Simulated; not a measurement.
# 4 H2O + 1 SH2 in a periodic box: molecular dynamics, part 2 of 3

Purpose: to see how the packed molecules move, order and perhaps react. The start is relaxed first. Runs: 300 steps of 0.75 fs under a Langevin thermostat at 300 K; 400 steps of 0.5 fs at constant energy, with velocities drawn for 300 K. The molecules were packed at random to 1.224 g/cm³.

DFT PBE+D3(BJ), plane waves, PAW, scalar-relativistic, no spin polarisation.

### Step 7. Snapshots as a file

Positions (Å) and forces (eV/Å):

```xyz
15
Lattice="5.241 0.000 0.000 0.000 5.241 0.000 0.000 0.000 5.241" Properties=species:S:1:pos:R:3:forces:R:3 pbc="T T T" time_fs=32.2 T=238 dE=0.3856
O     5.747    0.420    4.053   -1.428    0.687    0.204
H     6.288   -0.178    4.589    0.599   -0.656    0.486
H     5.024    0.611    4.755    0.659    0.131   -0.998
O     4.012    6.111    0.837    0.355   -0.393   -0.240
H     3.216    5.569    0.712   -1.384   -0.030   -0.400
H     4.431    5.435    1.403    0.824   -0.191    0.657
O     1.872    4.342    0.664    0.470   -0.732   -0.274
H     1.203    4.128    1.354    0.051   -0.159   -0.173
H     2.006    3.514    0.073   -0.223    0.502    0.447
O     2.042    2.479    3.971   -2.107    0.993    1.929
H     1.585    1.601    4.013   -0.125   -0.463   -0.355
H     2.836    2.574    3.488    2.062   -0.139   -1.282
S     4.497    3.407    2.468   -0.447   -0.030   -0.767
H     4.380    2.223    1.688    0.114    0.854    0.657
H     5.582    3.082    3.179    0.581   -0.373    0.111
15
Lattice="5.241 0.000 0.000 0.000 5.241 0.000 0.000 0.000 5.241" Properties=species:S:1:pos:R:3:forces:R:3 pbc="T T T" time_fs=64.5 T=288 dE=0.4417
O     5.766    0.551    4.034    1.720   -1.601   -0.956
H     6.171   -0.194    4.590   -0.010    0.978   -0.745
H     5.130    0.845    4.674   -1.575    0.613    1.325
O     4.096    5.925    0.813   -0.214   -0.887    1.303
H     3.201    5.483    0.655    0.759    0.449    0.200
H     4.446    5.313    1.584   -0.514    1.184   -1.503
O     2.011    4.329    0.671   -1.014   -0.197    0.370
H     1.180    4.139    1.168    0.302    0.277    0.311
H     2.023    3.576    0.022    0.420   -0.506   -0.428
O     2.118    2.552    4.035    0.248    0.491   -0.221
H     1.654    1.662    3.918    0.249   -0.049    0.185
H     3.049    2.652    3.666   -0.782   -0.335   -0.030
S     4.522    3.527    2.517    1.271    0.149    1.103
H     4.329    2.525    1.661   -0.048   -0.851   -0.448
H     5.764    3.062    3.037   -0.811    0.284   -0.468
15
Lattice="5.241 0.000 0.000 0.000 5.241 0.000 0.000 0.000 5.241" Properties=species:S:1:pos:R:3:forces:R:3 pbc="T T T" time_fs=96.8 T=344 dE=0.4895
O     5.816    0.663    3.897   -1.914    1.007    0.908
H     6.436    0.105    4.354    0.918   -1.223    0.683
H     5.086    0.743    4.655    0.782   -0.039   -1.242
O     4.037    5.981    0.726   -0.492    2.096   -1.791
H     3.277    5.386    0.704   -0.896   -0.682   -0.022
H     4.629    5.550    1.301    1.515   -1.313    1.755
O     1.930    4.278    0.729   -0.005    0.845    0.762
H     1.271    4.117    1.429   -0.248    0.402    0.348
H     1.877    3.461    0.216    0.573   -0.542   -1.107
O     2.098    2.754    3.945    1.016   -0.465   -0.432
H     1.567    1.893    3.984    0.231   -0.008   -0.341
H     3.028    2.615    3.566   -1.116    0.219    0.579
S     4.742    3.656    2.578   -0.021   -0.104    0.069
H     4.555    2.568    1.811   -0.094   -0.250   -0.215
H     6.000    3.248    3.011   -0.249    0.060    0.048
15
Lattice="5.241 0.000 0.000 0.000 5.241 0.000 0.000 0.000 5.241" Properties=species:S:1:pos:R:3:forces:R:3 pbc="T T T" time_fs=128.2 T=369 dE=0.6346
O     5.819    0.700    4.026   -0.084   -0.972    1.215
H     6.369    0.019    4.582   -1.321    1.349   -0.638
H     4.934    0.860    4.576    1.596   -0.449   -0.338
O     3.957    6.064    0.669    0.750   -0.218    0.687
H     3.102    5.545    0.717    0.456    0.120    0.104
H     4.566    5.548    1.304   -0.981    0.480   -0.818
O     2.046    4.336    0.745   -1.324   -1.595   -0.535
H     1.183    3.932    1.146    1.203    1.096   -0.219
H     2.257    3.665    0.006   -0.197    0.503    0.736
O     2.063    2.760    3.842    1.170    1.344   -0.073
H     1.698    1.853    3.771   -0.641   -0.971    0.171
H     2.909    2.899    3.342   -0.006   -0.194    0.086
S     4.827    3.780    2.544    0.768   -0.399   -0.001
H     4.804    2.664    1.781   -0.297   -0.203   -0.069
H     6.143    3.420    3.122   -1.092    0.109   -0.308
15
Lattice="5.241 0.000 0.000 0.000 5.241 0.000 0.000 0.000 5.241" Properties=species:S:1:pos:R:3:forces:R:3 pbc="T T T" time_fs=160.5 T=284 dE=0.6310
O     5.860    0.708    4.102   -1.358    0.421   -0.084
H     6.507    0.154    4.580    0.051   -0.398    0.386
H     5.026    0.694    4.720    1.320    0.417   -0.586
O     3.938    6.249    0.784   -0.869   -0.214   -0.634
H     3.069    5.746    0.567    1.019    0.321    0.540
H     4.303    5.684    1.494    0.088   -0.179   -0.011
O     2.010    4.467    0.629    1.330   -0.861   -1.613
H     1.261    4.533    1.204   -1.304   -0.356    0.999
H     1.963    3.617    0.004    0.364    1.204    0.632
O     2.304    2.869    3.903    0.078   -1.570   -0.126
H     1.772    1.983    3.827    0.784    1.026    0.386
H     3.300    2.747    3.719   -1.511    0.241    0.049
S     4.754    3.791    2.443   -0.561   -0.813   -0.268
H     4.638    2.582    1.781   -0.353    0.660   -0.059
H     5.838    3.320    3.036    0.921    0.101    0.389
15
Lattice="5.241 0.000 0.000 0.000 5.241 0.000 0.000 0.000 5.241" Properties=species:S:1:pos:R:3:forces:R:3 pbc="T T T" time_fs=192.8 T=260 dE=0.5408
O     5.955    0.805    4.034    0.331    0.033   -0.549
H     6.387    0.075    4.524    0.310   -0.303    0.226
H     5.322    1.072    4.719   -0.688    0.345    0.281
O     3.994    6.428    0.858    0.995    0.984   -0.429
H     3.217    5.861    0.822   -1.092   -0.734    0.075
H     4.525    6.035    1.564    0.253   -0.498    0.370
O     1.960    4.595    0.734    0.492   -0.406   -0.263
H     1.216    4.223    1.298    0.731    0.140   -0.712
H     2.368    3.896    0.089   -1.146    0.088    0.832
O     2.459    2.857    4.058    0.026   -1.018   -0.040
H     2.083    1.888    4.082    0.413    1.647   -0.106
H     3.424    2.921    3.757   -1.069   -0.333    0.047
S     4.701    3.799    2.452   -0.740    1.594    0.233
H     4.437    2.750    1.686   -0.165   -0.812   -0.483
H     5.838    3.383    2.941    1.349   -0.727    0.519
15
Lattice="5.241 0.000 0.000 0.000 5.241 0.000 0.000 0.000 5.241" Properties=species:S:1:pos:R:3:forces:R:3 pbc="T T T" time_fs=225.0 T=273 dE=0.5033
O     6.046    1.025    4.087   -1.478   -0.636    0.777
H     6.418    0.458    4.819    0.499   -0.042   -0.255
H     5.109    1.064    4.474    0.997    0.469   -0.461
O     4.176    6.298    1.001    0.000   -0.084   -0.480
H     3.254    5.944    0.866    0.312   -0.015    0.211
H     4.617    5.537    1.465   -0.157    0.431   -0.124
O     2.062    4.755    0.759    0.207   -0.208   -0.679
H     1.398    4.472    1.403   -0.393   -0.245    0.352
H     2.210    3.989    0.095    0.029    0.232    0.173
O     2.494    2.954    4.147   -1.163    0.169    0.843
H     1.874    2.154    4.074    0.583    0.197   -0.182
H     3.260    3.084    3.551    0.157   -0.339   -0.277
S     4.765    3.752    2.495    1.961   -1.337    0.491
H     4.466    2.663    1.668    0.007    0.164    0.203
H     5.943    3.032    3.007   -1.563    1.246   -0.592
```

Reading of run 1. Against a set 300 K the second half averages 314 K with a spread of 51 K (in equilibrium 15 atoms would scatter by about 63 K, over a far longer run). Over the second half H atoms stand 0.2 Å (root mean square) from where they began, and the farthest move is 0.5 Å.

### Step 8. Run 2

400 steps of 0.5 fs at constant energy, with velocities drawn for 300 K, starting from the last frame of an earlier run, with new velocities. H is given a mass of 2.014 u.

Input file input.yaml:

```yaml
accuracy: low
crystal:
  lattice:
    - [5.241483, 0.0, 0.0]
    - [0.0, 5.241483, 0.0]
    - [0.0, 0.0, 5.241483]
  atoms:
    - { symbol: O, position: [1.15341726, 0.19558016, 0.77965922] }
    - { symbol: H, position: [1.22445503, 0.08736826, 0.91933033] }
    - { symbol: H, position: [0.97476071, 0.20307211, 0.85367127] }
    - { symbol: O, position: [0.79674809, 1.20147734, 0.19095451] }
    - { symbol: H, position: [0.62087651, 1.13400218, 0.16527458] }
    - { symbol: H, position: [0.88085569, 1.05631335, 0.27944561] }
    - { symbol: O, position: [0.39341815, 0.90710498, 0.14470702] }
    - { symbol: H, position: [0.26666292, 0.85324002, 0.26774361] }
    - { symbol: H, position: [0.42166446, 0.7609916, 0.01814601] }
    - { symbol: O, position: [0.47572685, 0.56361201, 0.79121099] }
    - { symbol: H, position: [0.35756446, 0.41093065, 0.77736453] }
    - { symbol: H, position: [0.62193455, 0.58835411, 0.67747781] }
    - { symbol: S, position: [0.90914963, 0.7158204, 0.47602189] }
    - { symbol: H, position: [0.85204745, 0.5080568, 0.3182062] }
    - { symbol: H, position: [1.13390209, 0.57851476, 0.57379566] }
basis:
  ecutwfc: 420.0
kpoints:
  mp_grid: { grid: [1, 1, 1] }
hamiltonian:
  xc: pbe
  dispersion: d3bj
scf:
  occupations: { method: fermi_dirac, width: 0.05 }
  lower_state_search: "off"
md:
  timestep: 0.5
  n_steps: 400
  ensemble: nve
  temperature: 300.0
  initial_velocities: maxwell_boltzmann
  seed: 215
  masses: [{ species: H, mass: 2.014 }]
```

Started as:

```sh
dft run input.yaml --threads 1 --pin off --max-ram 3072MiB --backend cpu --events-out ev --progress --plain --runs-dir out
```

Standard output, cut to the lines that bear on the results:

```text
Warning: md: disabling space-group detection — thermal motion breaks the input geometry's symmetry, so no spatial operation reduces the k-mesh or symmetrises the density; time reversal is kept, so that k and −k are solved as one point where they differ and the mesh holds both, and exact [...]
Warning: RAYON_NUM_THREADS=1 ignored (pool sized by the plan → 1); use --threads N
[...]
Pseudopotentials: kind: paw
Pseudopotential: O, paw, valence charge 6, recommended cutoff 420 eV (normal), O.paw
Pseudopotential: H, paw, valence charge 1, recommended cutoff 420 eV (normal), H.paw
[...]
md step     8: t =     4.00 fs  T =   284.7 K  F+E_penalty+E_count = -3332.65825281 eV  E_kin = 0.515183 eV  conserved = -3332.14306975 eV  (3 SCF iters)
[...]
md step    12: t =     6.00 fs  T =   331.2 K  F+E_penalty+E_count = -3332.74355300 eV  E_kin = 0.599355 eV  conserved = -3332.14419819 eV  (3 SCF iters)
[...]
md step    14: t =     7.00 fs  T =   315.7 K  F+E_penalty+E_count = -3332.71538771 eV  E_kin = 0.571374 eV  conserved = -3332.14401342 eV  (4 SCF iters)
md step    15: t =     7.50 fs  T =   298.2 K  F+E_penalty+E_count = -3332.68329146 eV  E_kin = 0.539588 eV  conserved = -3332.14370327 eV  (3 SCF iters)
```

### Step 9. More of the same log: dynamics from the last frame of the run before

Output, continued, cut to the lines that bear on the results:

```text
md step    16: t =     8.00 fs  T =   277.4 K  F+E_penalty+E_count = -3332.64530072 eV  E_kin = 0.501992 eV  conserved = -3332.14330852 eV  (3 SCF iters)
[...]
md step    30: t =    15.00 fs  T =   304.6 K  F+E_penalty+E_count = -3332.69464489 eV  E_kin = 0.551229 eV  conserved = -3332.14341575 eV  (7 SCF iters)
[...]
  atom   4  O     -1.02818740     0.05127178     0.19515071
  atom   5  H      0.57835502     0.16083303     0.15316683
  atom   6  H     -0.04253645    -0.06719434    -0.13045641
  atom   7  O     -1.13317774     0.26577127     0.32729350
  atom   8  H      0.83791705    -0.02579221     0.07141854
[...]
--- MD trajectory: 400 steps, t = 0.0 → 200.0 fs ---
  final state: T = 325.7 K   F+E_penalty+E_count = -3332.73321210 eV   E_kin = 0.589480 eV
  conserved energy: peak-to-peak 1.899e-3 eV (1.266e-4 eV/atom) over 200.0 fs
```

It took 2.5 min on 1 thread of an Arm CPU, shared host; peak memory 0.29 GiB.

### Step 10. What the atoms did

One step in 29; energies are changes from step 0; msd is the mean square displacement from the start, the centre of mass held:

| time (fs) | T (K) | potential energy change (meV/atom) | total energy change (meV/atom) | msd H (Å²) | msd O (Å²) | msd S (Å²) |
| --- | --- | --- | --- | --- | --- | --- |
| 0.0 | 300 | 0.0 | 0.00 | 0.000 | 0.000 | 0.000 |
| 14.5 | 316 | -1.9 | -0.02 | 0.043 | 0.005 | 0.003 |
| 29.0 | 189 | 13.5 | 0.07 | 0.102 | 0.015 | 0.016 |
| 43.5 | 323 | -2.8 | -0.02 | 0.117 | 0.024 | 0.021 |
| 58.0 | 256 | 5.4 | 0.02 | 0.121 | 0.027 | 0.024 |
| 72.5 | 356 | -6.8 | -0.04 | 0.098 | 0.034 | 0.038 |
| 87.0 | 301 | -0.2 | -0.02 | 0.074 | 0.047 | 0.052 |
| 101.5 | 328 | -3.4 | -0.02 | 0.082 | 0.050 | 0.064 |
| 116.0 | 265 | 4.3 | 0.03 | 0.109 | 0.050 | 0.061 |
| 130.5 | 307 | -0.8 | 0.00 | 0.078 | 0.060 | 0.049 |
| 145.0 | 339 | -4.8 | -0.02 | 0.107 | 0.069 | 0.028 |
| 159.5 | 224 | 9.2 | 0.01 | 0.142 | 0.072 | 0.028 |
| 174.0 | 295 | 0.6 | 0.01 | 0.145 | 0.065 | 0.046 |
| 188.5 | 234 | 8.0 | 0.03 | 0.138 | 0.067 | 0.058 |
| 200.0 | 326 | -3.1 | -0.02 | 0.094 | 0.076 | 0.073 |

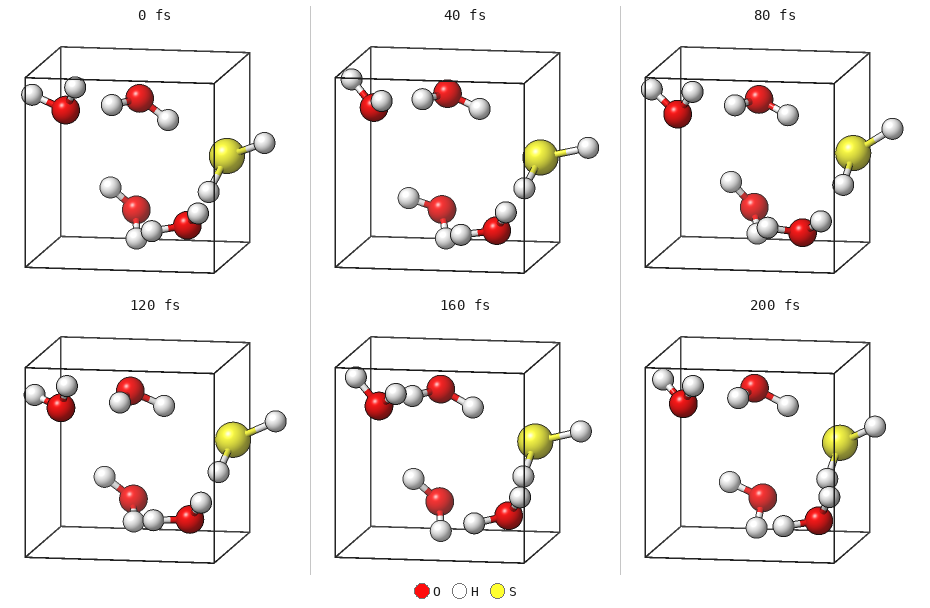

The system at six times, viewed slightly off an axis. Each atom of the cell is drawn once. Atoms are followed across the cell's faces. Sticks are the contacts of the first frame, kept unless stretched by 40 %.

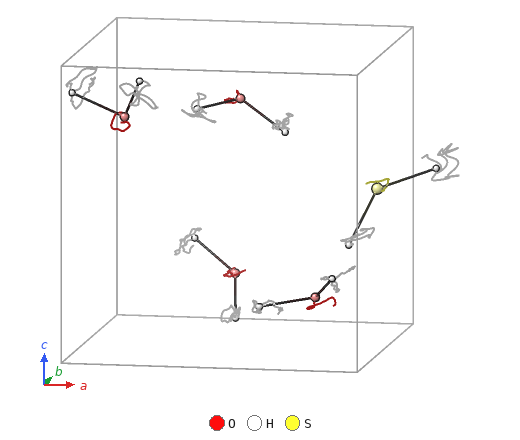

The track of every atom over the whole run, drawn from its starting place (pale balls).

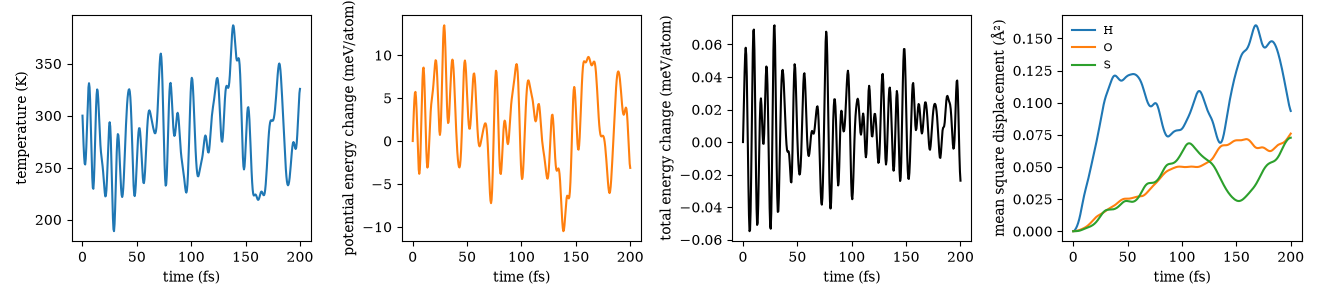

Time series of the run, each on its own scale.

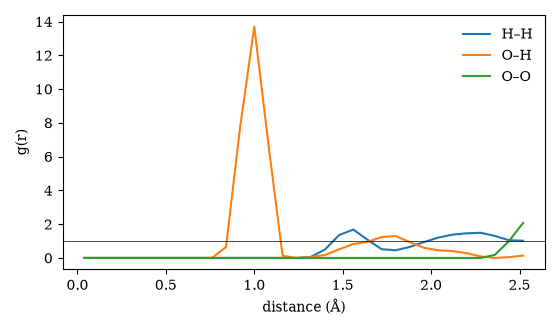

Pair distribution functions over the second half of the run, in bins of 0.08 Å, lightly smoothed, out to 2.6 Å.

First peaks of g(r) (not always the tallest), and, where a minimum follows, the mean number of second-named atoms round a first-named one up to the next minimum:

| pair | peak (Å) | height | minimum (Å) | neighbours |
| --- | --- | --- | --- | --- |
| H–H | 1.56 | 1.7 | 1.80 | 0.9 |
| O–H | 1.00 | 13.7 | 1.24 | 2.0 |

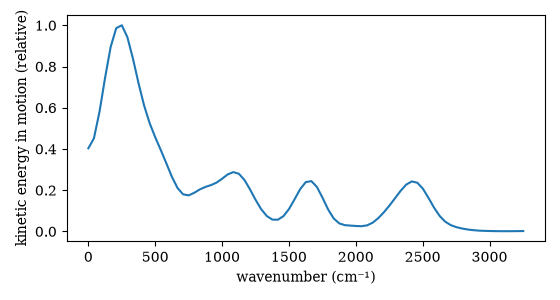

Power spectrum of the mass-weighted velocities; a run of 200 fs resolves no finer than about 330 cm⁻¹.

Maxima of the velocity power spectrum (cm⁻¹, relative height; resolution about 330 cm⁻¹): 250 (100), 1080 (29), 1670 (24), 2420 (24).

[end of part 2 of 3]
